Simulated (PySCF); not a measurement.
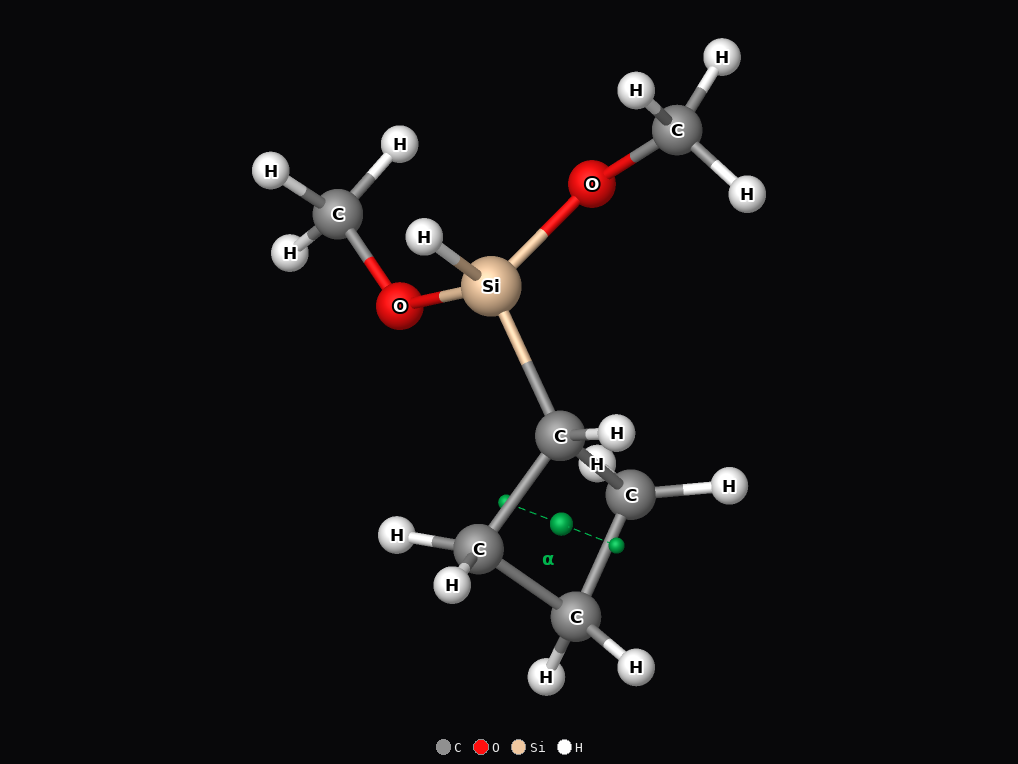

The small points mark where nucleus-independent chemical shifts (NICS) were computed: at the centre of each lettered ring and 1 Å above and below it. The computed structure is the end point of a PBE0-D3(BJ)/def2-SVP optimisation. No frequency run is at hand to confirm it as a minimum. Method: GIAO CAM-B3LYP/pcSseg-1 NMR shielding, non-relativistic, gas phase (PySCF 2.14.0).

Give NICS(0), NICS(1) and the out-of-plane component NICS(1)zz for each ring (means of the two sides).

| ring | members | NICS(0) | NICS(1) | NICS(1)zz |
| --- | --- | --- | --- | --- |
| α | C4 | −0.4 | −0.8 | 4.3 |

Values in ppm.

Time and hardware: the CAM-B3LYP/pcSseg-1 NMR shielding run behind this (23 atoms in its input) took 76 s (wall time) on one thread of Arm Neoverse V1, with a peak memory of 1.3 GiB. The host was shared, so the time is rough.
